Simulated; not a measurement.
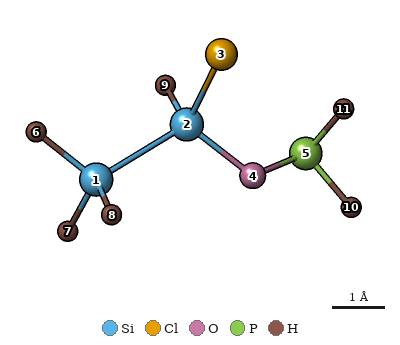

Si₂PH₆OCl, before the relaxation. Style: ball-and-stick. Shown at a tilt.

The run was meant to prepare an end point of a later path (inversion) calculation, from a guessed geometry; whether the relaxed structure still is that end point isn't judged here.

Method: RKS B3LYP-D4/6-31G*.

Input file:
```yaml
crystal:
  periodic: [false, false, false]
  atoms:
    - { symbol: Si, position_ang: [-1.7184, 0.4857, 1.2256] }
    - { symbol: Si, position_ang: [0.328, 0.3704, 0.255] }
    - { symbol: Cl, position_ang: [1.6688, -0.2721, 1.6317] }
    - { symbol: O, position_ang: [0.3994, -0.7455, -0.9711] }
    - { symbol: P, position_ang: [1.5066, -0.551, -2.0748] }
    - { symbol: H, position_ang: [-1.7673, 1.5197, 2.3405] }
    - { symbol: H, position_ang: [-2.7449, 1.0037, 0.2233] }
    - { symbol: H, position_ang: [-2.1907, -0.7663, 1.7352] }
    - { symbol: H, position_ang: [0.7837, 1.7343, -0.1703] }
    - { symbol: H, position_ang: [1.2438, -1.6727, -2.8454] }
    - { symbol: H, position_ang: [2.5563, -1.1632, -1.3291] }
basis:
  gaussian: { orbitals: "6-31G*" }
hamiltonian:
  xc: b3lyp
  dispersion: d4
relax:
  f_tol: 0.015
  max_steps: 40
```

Run as
```bash
dft run input.yaml --threads 2 --pin off --max-ram 3072MiB --backend cpu --events-out ev --progress --plain --runs-dir out
```

Q: Where does the relaxation end?

A: The energy falls by 0.521 eV in 17 accepted moves (22 points after the start). Largest force component: 3 eV/Å at the start, 0.011 eV/Å at the end. The line search rejected the trial steps at points 7, 8, 14, 15, 17 of the run, counted from 0. The forces were under the threshold at step 18 (counted from 0), but the run went on from there. The atom that moves furthest after the best rigid fit is H11 (0.95 Å). By element the largest moves are H 0.95 Å, Cl 0.48 Å, P 0.37 Å, O 0.27 Å, Si 0.26 Å. Some distances before and after: O4–P5 1.575 → 1.688 Å, Si1–Si2 2.268 → 2.336 Å, Si2–Cl3 2.026 → 2.092 Å, Si1–H8 1.432 → 1.486 Å. Among the angles between lasting bonds that change: Si2–O4–P5 117.7° → 126.7°, Si1–Si2–O4 112.9° → 106.8°, H6–Si1–H7 103.2° → 109.1°. Among other motions, groups turn about O4–P5 by about 30°. The run took 74 s on 2 threads of Intel(R) Xeon(R) Platinum 8488C (Sapphire Rapids) (shared host), peak memory 0.28 GiB.

History of the run:

```json
{"step": "0", "E − E(0), eV": "0.0000", "largest force component, eV/Å": "2.9996", "note": ""}
{"step": "1", "E − E(0), eV": "-0.3803", "largest force component, eV/Å": "1.5335", "note": ""}
{"step": "2", "E − E(0), eV": "-0.4644", "largest force component, eV/Å": "0.6730", "note": ""}
{"step": "3", "E − E(0), eV": "-0.4750", "largest force component, eV/Å": "1.0872", "note": ""}
{"step": "4", "E − E(0), eV": "-0.5008", "largest force component, eV/Å": "0.2261", "note": ""}
{"step": "5", "E − E(0), eV": "-0.5049", "largest force component, eV/Å": "0.1342", "note": ""}
{"step": "6", "E − E(0), eV": "-0.5103", "largest force component, eV/Å": "0.1020", "note": ""}
{"step": "7", "E − E(0), eV": "-0.5072", "largest force component, eV/Å": "0.5631", "note": "rejected"}
{"step": "8", "E − E(0), eV": "-0.5088", "largest force component, eV/Å": "0.1711", "note": "rejected"}
{"step": "9", "E − E(0), eV": "-0.5127", "largest force component, eV/Å": "0.0171", "note": ""}
{"step": "10", "E − E(0), eV": "-0.5146", "largest force component, eV/Å": "0.1598", "note": ""}
{"step": "11", "E − E(0), eV": "-0.5159", "largest force component, eV/Å": "0.2111", "note": ""}
{"step": "12", "E − E(0), eV": "-0.5190", "largest force component, eV/Å": "0.0491", "note": ""}
{"step": "13", "E − E(0), eV": "-0.5192", "largest force component, eV/Å": "0.1486", "note": ""}
{"step": "14", "E − E(0), eV": "-0.5177", "largest force component, eV/Å": "0.3098", "note": "rejected"}
{"step": "15", "E − E(0), eV": "-0.5024", "largest force component, eV/Å": "0.3761", "note": "rejected"}
{"step": "16", "E − E(0), eV": "-0.5205", "largest force component, eV/Å": "0.0293", "note": ""}
{"step": "17", "E − E(0), eV": "-0.5205", "largest force component, eV/Å": "0.0442", "note": "rejected"}
{"step": "18", "E − E(0), eV": "-0.5208", "largest force component, eV/Å": "0.0051", "note": ""}
{"step": "19", "E − E(0), eV": "-0.5210", "largest force component, eV/Å": "0.0383", "note": ""}
{"step": "20", "E − E(0), eV": "-0.5211", "largest force component, eV/Å": "0.0332", "note": ""}
{"step": "21", "E − E(0), eV": "-0.5213", "largest force component, eV/Å": "0.0185", "note": ""}
{"step": "22", "E − E(0), eV": "-0.5213", "largest force component, eV/Å": "0.0107", "note": ""}
```

The structure at the end:

```xyz
11

Si   -1.7693    0.4653    1.1973
Si    0.3996    0.6058    0.3406
Cl    1.7722    0.1419    1.8502
O     0.5073   -0.5149   -0.8772
P     1.7992   -0.7275   -1.9430
H    -1.9229    1.4269    2.3216
H    -2.7532    0.8015    0.1327
H    -2.0223   -0.9143    1.6877
H     0.8056    1.9481   -0.1510
H     1.0367   -1.2633   -3.0229
H     2.2124   -2.0265   -1.5154
```

The end point in the same view:

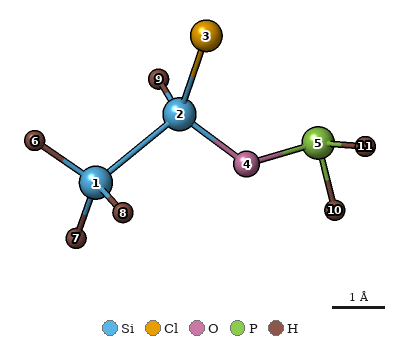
